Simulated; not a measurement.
## Electronic structure of CH₂AlInO in real space

Input

```
crystal:
  periodic: [false, false, false]
  atoms:
    - {symbol: C, position_ang: [0.387239, -0.157331, -0.837956]}
    - {symbol: Al, position_ang: [2.359685, -1.077193, 0.199421]}
    - {symbol: In, position_ang: [-1.262908, 0.788751, 0.514722]}
    - {symbol: O, position_ang: [0.820171, -0.264523, 0.582523]}
    - {symbol: H, position_ang: [1.014445, 0.515819, -1.446442]}
    - {symbol: H, position_ang: [0.178388, -1.129343, -1.315798]}
basis:
  gaussian: {orbitals: def2-TZVPD}
hamiltonian: {xc: {name: PBE0}}
output: {forces: true, orbitals: {seedname: orbitals}}
```

Command:

```sh
dft run input.yaml --threads 2 --pin off --max-ram 4350MiB --events-out events.jsonl --progress --plain --runs-dir runs
```

Geometry: r2SCAN-D4/def2-SVP; core potentials replace the inner electrons of In.

Method: isolated molecule in a Gaussian basis; Kohn-Sham density functional theory, functional PBE0.

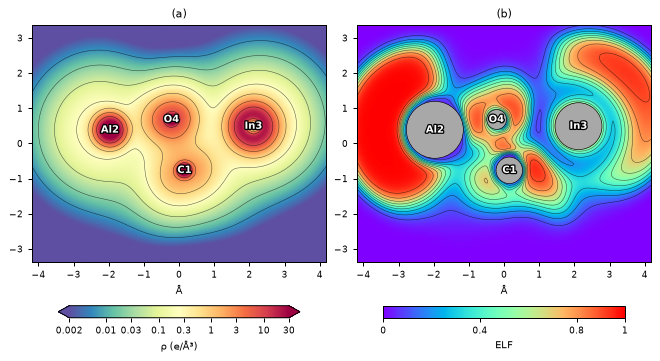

Figure 1. (a) electron density; (b) ELF on the plane of atoms Al2, O4 and In3. Grey discs cover the atomic cores in the ELF map.

Question: What do the fields say about this system?

Answer: Atoms in the plane: C, Al, In and O. C–O (1.49 Å): the density is about 1.7 e/Å³ at the midpoint, with its minimum of 1.5 e/Å³ about 0.6 Å from C; the ELF peaks at about 0.85 between the atoms, as expected for a shared but strongly polarised pair. Al–O (1.78 Å): ρ at the midpoint is about 0.76 e/Å³; the ELF peaks at about 0.90 in the valence shell of O, 0.6 Å from its nucleus, and is about 0.45 at the midpoint. C–In (2.33 Å): ρ is about 0.44 e/Å³ halfway; the ELF peaks at about 0.85 in the valence shell of C, 0.7 Å from its nucleus, and drops to about 0.15 between the two atoms. In–O (2.34 Å): the density is about 0.34 e/Å³ at the midpoint; the ELF is about 0.10 at the midpoint.

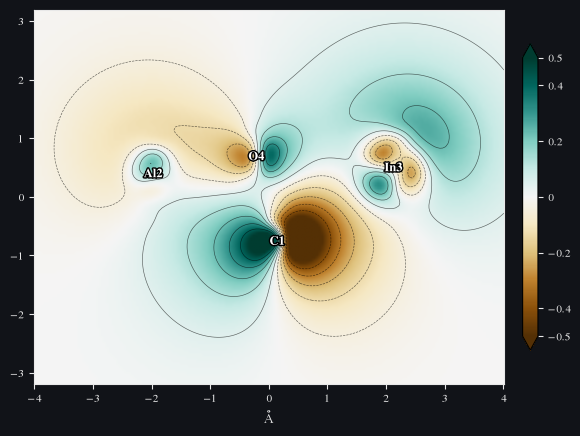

Figure 2. The HOMO on the plane of atoms In3, C1 and O4 (values in Å⁻³ᐟ²; the overall sign is arbitrary).

Question: What is the character of this orbital?

Answer: By Hirshfeld shares it lies mainly on In3 (about 40 %), C1 (about 40 %), Al2 (about 10 %) and O4 (about 5 %). Its energy is −5.55 eV.

Time and hardware: the run behind this (6 atoms in its input) took 6 s (wall time) on 2 threads of Arm Neoverse V2. The host was shared, so the time is rough. The program was a development build.
